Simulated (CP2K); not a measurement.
# CH4B (SMILES [BH]C): PM6

What is the vertical ionisation energy of CH4B at PM6? 

The calculation is run with CP2K 2026.2.

1 further run of the same task is left out (set aside as unsound or not needed).

**1. The system as given**

CH4B has 6 atoms, charge 0, and is taken as a doublet. SMILES: `[BH]C`. The shape is that of a GFN2-xTB optimisation.

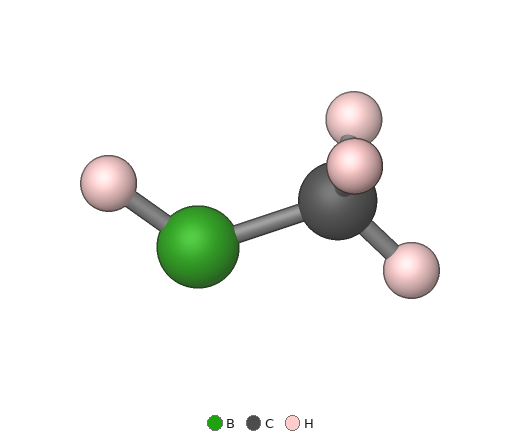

Viewed from a chosen angle; boron green, carbon dark grey, hydrogen pink.

**2. A single-point energy at PM6**

Input file calc.inp:

```
&GLOBAL
  PROJECT calc
  RUN_TYPE ENERGY
  PRINT_LEVEL MEDIUM
&END
&FORCE_EVAL
  METHOD Quickstep
  &DFT
    CHARGE 0
    MULTIPLICITY 2
    LSD T
    &QS
      METHOD PM6
      EPS_DEFAULT 1.0E-10
      &SE
        &COULOMB
          CUTOFF [angstrom] 50
          RC_RANGE [angstrom] 0
        &END
        &EXCHANGE
          CUTOFF [angstrom] 50
          RC_RANGE [angstrom] 0
        &END
      &END
    &END
    # isolated system
    &POISSON
      PERIODIC NONE
      POISSON_SOLVER ANALYTIC
    &END
    # self-consistent field
    &SCF
      SCF_GUESS ATOMIC
      EPS_SCF 1.0E-07
      MAX_SCF 30
      &OT ON
        MINIMIZER DIIS
        PRECONDITIONER FULL_SINGLE_INVERSE
      &END
      &OUTER_SCF
        EPS_SCF 1.0E-07
        MAX_SCF 10
      &END
    &END
    &PRINT
      &MOMENTS
        PERIODIC F
        REFERENCE COM
        MAX_MOMENT 1
      &END
      &MO_CUBES
        NLUMO 1
        NHOMO -1
        WRITE_CUBE F
      &END
      &HIRSHFELD OFF
      &END
    &END
  &END
  # structure
  &SUBSYS
    # box in angstrom
    &CELL
      ABC [angstrom] 10.3 10.2 9.8
      PERIODIC NONE
    &END
    &COORD
      B      5.413245     4.201610     5.070105
      C      4.858975     5.593970     4.663525
      H      6.320775     4.023950     5.780725
      H      3.979225     5.598890     4.019275
      H      5.639565     6.155250     4.143175
      H      4.609105     6.176050     5.554695
    &END
  &END
&END
```

Started as:

```bash
$ OMP_NUM_THREADS=1 cp2k.psmp -i calc.inp -o calc.out
```

Standard output:

```text
CP2K| version string:                                       CP2K version 2026.2
 CP2K| Input file name                                                  calc.inp

 GLOBAL| Basis set file name                                           BASIS_SET
 GLOBAL| Potential file name                                           POTENTIAL
 GLOBAL| Coordinate file name                                      __STD_INPUT__
 GLOBAL| Method name                                                        CP2K
 GLOBAL| Project name                                                       calc
 GLOBAL| Run type                                                         ENERGY
 GLOBAL| FFT library                                                       FFTW3
 GLOBAL| Diagonalization library                                       ScaLAPACK
 GLOBAL| Global print level                                               MEDIUM
 GLOBAL| Total number of message passing processes                             1
 GLOBAL| Number of threads for this process                                    1
 GLOBAL| CPU model name                                                  UNKNOWN

 CELL| Volume [angstrom^3]:                                          1029.588000
 CELL| Vector a [angstrom]:      10.300     0.000     0.000   |a| =    10.300000
 CELL| Vector b [angstrom]:       0.000    10.200     0.000   |b| =    10.200000
 CELL| Vector c [angstrom]:       0.000     0.000     9.800   |c| =     9.800000
 CELL| Angle (b,c), alpha [degree]:                                    90.000000
 CELL| Angle (a,c), beta  [degree]:                                    90.000000
 CELL| Angle (a,b), gamma [degree]:                                    90.000000
 CELL| Numerically orthorhombic:                                             YES
 CELL| Periodicity                                                          NONE

 GENERATE|  Preliminary Number of Bonds generated:                             0
 GENERATE|  Achieved consistency in connectivity generation.

                                   2008 - 2015

 SEMIEMPIRICAL|                             Coulomb Integral cutoff/taper values
 SEMIEMPIRICAL| Cutoff [a.u.]                                             94.486
 SEMIEMPIRICAL| Taper  [a.u.]                                             94.486
 SEMIEMPIRICAL| Range  [a.u.]                                              0.000

 SEMIEMPIRICAL|                            Exchange Integral cutoff/taper values
 SEMIEMPIRICAL| Cutoff [a.u.]                                             94.486
 SEMIEMPIRICAL| Taper  [a.u.]                                             94.486
 SEMIEMPIRICAL| Range  [a.u.]                                              0.000

 ATOMIC KIND INFORMATION

  1. Atomic kind: B                                     Number of atoms:       1

     Orbital Basis Set                                              Boron_STO-6G

       Number of orbital shell sets:                                           2
       Number of orbital shells:                                               2
       Number of primitive Cartesian functions:                               12
       Number of Cartesian basis functions:                                    4
       Number of spherical basis functions:                                    4
       Norm type:                                                              2

     AE Potential information for                                          Boron
       Gaussian exponent of the core charge distribution:               2.974420
       Electronic configuration (s p d ...):                       2   1   0   0

  2. Atomic kind: C                                     Number of atoms:       1

     Orbital Basis Set                                             Carbon_STO-6G

       Number of orbital shell sets:                                           2
       Number of orbital shells:                                               2
       Number of primitive Cartesian functions:                               12
       Number of Cartesian basis functions:                                    4
       Number of spherical basis functions:                                    4
       Norm type:                                                              2

     AE Potential information for                                         Carbon
       Gaussian exponent of the core charge distribution:               3.373250
       Electronic configuration (s p d ...):                       2   2   0   0

  3. Atomic kind: H                                     Number of atoms:       4

     Orbital Basis Set                                           Hydrogen_STO-6G

       Number of orbital shell sets:                                           1
       Number of orbital shells:                                               1
       Number of primitive Cartesian functions:                                6
       Number of Cartesian basis functions:                                    1
       Number of spherical basis functions:                                    1
       Norm type:                                                              2

     AE Potential information for                                       Hydrogen
       Gaussian exponent of the core charge distribution:              12.500000
       Electronic configuration (s p d ...):                       1   0   0   0

 MOLECULE KIND INFORMATION

 All atoms are their own molecule, skipping detailed information

 TOTAL NUMBERS AND MAXIMUM NUMBERS

  Total number of            - Atomic kinds:                                   3
                             - Atoms:                                          6
                             - Shell sets:                                     8
                             - Shells:                                         8
                             - Primitive Cartesian functions:                 48
                             - Cartesian basis functions:                     12
                             - Spherical basis functions:                     12

  Maximum angular momentum of the orbital basis functions:                     1

 MODULE QUICKSTEP: ATOMIC COORDINATES IN ANGSTROM

   Atom Kind Element         X             Y             Z       Z(eff)     Mass
      1    1 B     5      5.413245      4.201610      5.070105   3.0000  10.8110
      2    2 C     6      4.858975      5.593970      4.663525   4.0000  12.0107
      3    3 H     1      6.320775      4.023950      5.780725   1.0000   1.0079
      4    3 H     1      3.979225      5.598890      4.019275   1.0000   1.0079
      5    3 H     1      5.639565      6.155250      4.143175   1.0000   1.0079
      6    3 H     1      4.609105      6.176050      5.554695   1.0000   1.0079

 SCF PARAMETERS         Density guess:                                    ATOMIC
                        --------------------------------------------------------
                        max_scf:                                              30
                        max_scf_history:                                       0
                        max_diis:                                              4
                        --------------------------------------------------------
                        eps_scf:                                        1.00E-07
                        eps_scf_history:                                0.00E+00
                        eps_diis:                                       0.00E+00
                        eps_eigval:                                     1.00E-05
                        --------------------------------------------------------
                        level_shift [a.u.]:                             0.000000
                        --------------------------------------------------------
                        Outer loop SCF in use
                        No variables optimised in outer loop
                        eps_scf                                         1.00E-07
                        max_scf                                               10
                        No outer loop optimization
                        step_size                                       5.00E-01

 PW_GRID| Information for grid number                                          1
 PW_GRID| Cutoff [a.u.]                                                      1.0
 PW_GRID| spherical cutoff:                                                   NO
 PW_GRID|   Bounds   1             -4       4                Points:           9
 PW_GRID|   Bounds   2             -4       4                Points:           9
 PW_GRID|   Bounds   3             -4       4                Points:           9
 PW_GRID| Volume element (a.u.^3)   9.531         Volume (a.u.^3)      6948.0043
 PW_GRID| Grid span                                                    FULLSPACE

 POISSON| Solver                                                        ANALYTIC
 POISSON| Periodicity                                                       NONE

 Extrapolation method: initial_guess

 Spin 1

 Number of electrons:                                                          6
 Number of occupied orbitals:                                                  6
 Number of molecular orbitals:                                                 6

 Spin 2

 Number of electrons:                                                          5
 Number of occupied orbitals:                                                  5
 Number of molecular orbitals:                                                 5

 Number of orbital functions:                                                 12
 Number of independent orbital functions:                                     12

 SCF WAVEFUNCTION OPTIMIZATION

  ----------------------------------- OT ---------------------------------------
  Minimizer      : DIIS                : direct inversion
                                         in the iterative subspace
                                         using   7 DIIS vectors
                                         safer DIIS on
  Preconditioner : FULL_SINGLE_INVERSE : inversion of
                                         H + eS - 2*(Sc)(c^T*H*c+const)(Sc)^T
  Precond_solver : DEFAULT
  stepsize       :    0.08000000                  energy_gap     :    0.08000000
  eps_taylor     :   0.10000E-15                  max_taylor     :             4
  ----------------------------------- OT ---------------------------------------

  Step     Update method      Time    Convergence         Total energy    Change
  ------------------------------------------------------------------------------
     1 OT DIIS     0.80E-01    0.0     0.21608286        -6.4314738985 -6.43E+00
     2 OT DIIS     0.80E-01    0.0     0.17842435        -6.8713931955 -4.40E-01
     3 OT DIIS     0.80E-01    0.0     0.17612183        -7.3156944123 -4.44E-01
     4 OT DIIS     0.80E-01    0.0     0.17104694        -7.6934324150 -3.78E-01
     5 OT DIIS     0.80E-01    0.0     0.16209355        -7.7507283018 -5.73E-02
     6 OT DIIS     0.80E-01    0.0     0.17573336        -7.7793464073 -2.86E-02
     7 OT DIIS     0.80E-01    0.0     0.16652910        -7.8915358146 -1.12E-01
     8 OT DIIS     0.80E-01    0.0     0.13519330        -8.1796220182 -2.88E-01
     9 OT DIIS     0.80E-01    0.0     0.12568760        -8.2135120096 -3.39E-02
    10 OT DIIS     0.80E-01    0.0     0.13284626        -7.8718205521  3.42E-01
[... 16 lines of this table left out ...]
    27 OT DIIS     0.80E-01    0.0     0.00166690        -8.4424334220 -2.02E-04
    28 OT DIIS     0.80E-01    0.0     0.00127437        -8.4426485764 -2.15E-04
    29 OT DIIS     0.80E-01    0.0     0.00112980        -8.4427487364 -1.00E-04
    30 OT DIIS     0.80E-01    0.0     0.00096155        -8.4428041079 -5.54E-05

  Leaving inner SCF loop after reaching    30 steps.

  Core-core repulsion energy [eV]:                            350.18207666810093
  Core Hamiltonian energy [eV]:                              -354.02102712427950
  Two-electron integral energy [eV]:                         -451.80286589881058
  Electronic energy [eV]:                                    -579.92246007368476

  Total energy [eV]:                                         -229.74038340558380

  Atomic reference energy [eV]:                               232.05852118568541
  Heat of formation [kcal/mol]:                                53.45753139439494

  outer SCF iter =    1 RMS gradient =   0.96E-03 energy =         -8.4428041079

  ----------------------------------- OT ---------------------------------------
  Minimizer      : DIIS                : direct inversion
                                         in the iterative subspace
                                         using   7 DIIS vectors
                                         safer DIIS on
  Preconditioner : FULL_SINGLE_INVERSE : inversion of
                                         H + eS - 2*(Sc)(c^T*H*c+const)(Sc)^T
  Precond_solver : DEFAULT
  stepsize       :    0.08000000                  energy_gap     :    0.08000000
  eps_taylor     :   0.10000E-15                  max_taylor     :             4
  ----------------------------------- OT ---------------------------------------

  Step     Update method      Time    Convergence         Total energy    Change
  ------------------------------------------------------------------------------
     1 OT DIIS     0.80E-01    0.0     0.00118173        -8.4428898579 -8.58E-05
     2 OT DIIS     0.80E-01    0.0     0.00109379        -8.4429040485 -1.42E-05
     3 OT DIIS     0.80E-01    0.0     0.00055299        -8.4429849472 -8.09E-05
     4 OT DIIS     0.80E-01    0.0     0.00037503        -8.4430091076 -2.42E-05
     5 OT DIIS     0.80E-01    0.0     0.00024381        -8.4430259383 -1.68E-05
     6 OT DIIS     0.80E-01    0.0     0.00021928        -8.4430284358 -2.50E-06
     7 OT DIIS     0.80E-01    0.0     0.00012112        -8.4430357029 -7.27E-06
     8 OT DIIS     0.80E-01    0.0     0.00006638        -8.4430373233 -1.62E-06
     9 OT DIIS     0.80E-01    0.0     0.00005845        -8.4430374959 -1.73E-07
    10 OT DIIS     0.80E-01    0.0     0.00002598        -8.4430378857 -3.90E-07
[... 10 lines of this table left out ...]
    21 OT DIIS     0.80E-01    0.0     0.00000027        -8.4430379572 -3.43E-11
    22 OT DIIS     0.80E-01    0.0     0.00000013        -8.4430379572 -7.89E-12
    23 OT DIIS     0.80E-01    0.0     0.00000011        -8.4430379572 -2.97E-13
    24 OT DIIS     0.80E-01    0.0     0.00000010        -8.4430379572 -2.36E-13

  *** SCF run converged in    24 steps ***

  Core-core repulsion energy [eV]:                            350.18207666810093
  Core Hamiltonian energy [eV]:                              -354.08920113813758
  Two-electron integral energy [eV]:                         -451.67924459943993
  Electronic energy [eV]:                                    -579.92882343785755

  Total energy [eV]:                                         -229.74674676975658

  Atomic reference energy [eV]:                               232.05852118568541
  Heat of formation [kcal/mol]:                                53.31078871889076

  outer SCF iter =    2 RMS gradient =   0.96E-07 energy =         -8.4430379572
  outer SCF loop converged in   2 iterations or   54 steps

 POPULATION ANALYSIS

 # Atom  Element  Kind  Atomic population (alpha,beta)   Net charge  Spin moment
      1     B        1           1.870692     1.004350     0.124957     0.866342
      2     C        2           2.348727     2.310154    -0.658881     0.038574
      3     H        3           0.533632     0.453475     0.012893     0.080156
      4     H        3           0.418529     0.410302     0.171169     0.008228
      5     H        3           0.413421     0.411073     0.175505     0.002348
      6     H        3           0.414997     0.410645     0.174357     0.004352
 # Total charge and spin         6.000000     5.000000    -0.000000

 SE_DIPOLE| Dipole type                                             non-periodic
 SE_DIPOLE| Moment [a.u.]          -0.06471730      -0.38074191      -0.04570140
 SE_DIPOLE| Moment [Debye]         -0.16449496      -0.96774933      -0.11616135
 SE_DIPOLE| Derivative [a.u.]       0.00000000       0.00000000       0.00000000

 *** WARNING in qs_scf_post_se.F:140 :: Printing of MO cube files not ***
 *** implemented for Semi-Empirical method.                           ***

 ENERGY| Total FORCE_EVAL ( QS ) energy [hartree]             -8.443037957233532

 MEMORY| Estimated peak process memory [MiB]                                 139

 -------------------------------------------------------------------------------
 ----                             MULTIGRID INFO                            ----
 -------------------------------------------------------------------------------
 total grid count     :           930              cutoff [a.u.]            1.00

 -------------------------------------------------------------------------------
 -                                                                             -
 -                                T I M I N G                                  -
 -                                                                             -
 -------------------------------------------------------------------------------
 SUBROUTINE                       CALLS  ASD         SELF TIME        TOTAL TIME
                                MAXIMUM       AVERAGE  MAXIMUM  AVERAGE  MAXIMUM
 CP2K                                 1  1.0    0.003    0.003    0.982    0.982
 qs_energies                          1  2.0    0.000    0.000    0.973    0.973
 scf_env_do_scf                       1  3.0    0.000    0.000    0.969    0.969
 scf_env_do_scf_inner_loop           54  4.0    0.003    0.003    0.949    0.949
 qs_scf_new_mos                      54  5.0    0.000    0.000    0.878    0.878
 qs_scf_loop_do_ot                   54  6.0    0.000    0.000    0.878    0.878
 ot_scf_mini                         54  7.0    0.001    0.001    0.838    0.838
 dbcsr_multiply_generic            2231 10.2    0.050    0.050    0.765    0.765
 ot_mini                             54  8.0    0.000    0.000    0.592    0.592
 qs_ot_get_derivative               108  9.0    0.001    0.001    0.498    0.498
 make_m2s                          4462 11.2    0.024    0.024    0.317    0.317
 multiply_cannon                   2231 11.2    0.126    0.126    0.212    0.212
 qs_ot_get_derivative_diag           58 10.0    0.001    0.001    0.210    0.210
 qs_ot_get_derivative_taylor         50 10.0    0.001    0.001    0.172    0.172
 qs_ot_get_p                        112  7.9    0.000    0.000    0.170    0.170
 -------------------------------------------------------------------------------

 -------------------------------------------------------------------------------
```

Wall time 1.4 s (1 thread of Arm Neoverse N1, shared host); peak memory 0.14 GiB.

(Part 1 of 2 ends here.)
